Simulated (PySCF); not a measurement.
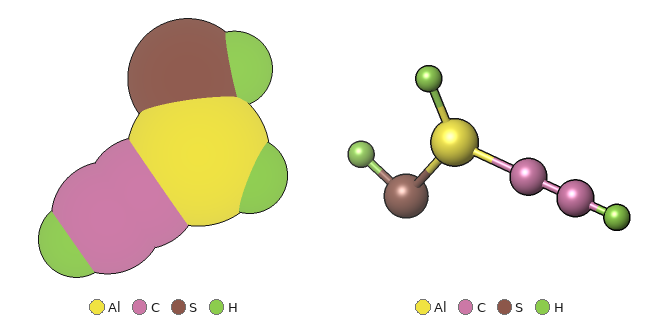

Two views of one molecule.

The computed structure is the end point of a PBE0-D4/def2-TZVP optimisation. No frequency run is at hand to confirm it as a minimum.

Count the atoms of each element.

C2H3AlS, 7 atoms: 2 carbon, 3 hydrogen, 1 aluminium and 1 sulfur.

Count the bonded pairs by element.

1 C–C, 1 Al–H, 1 Al–S, 1 C–Al, 1 C–H, 1 S–H. Sticks follow a distance rule.

Run time: the PBE0-D4/def2-TZVP run behind this (7 atoms in its input) took 37 s on 2 threads of Intel Xeon 6975P-C. The host was shared with other jobs.
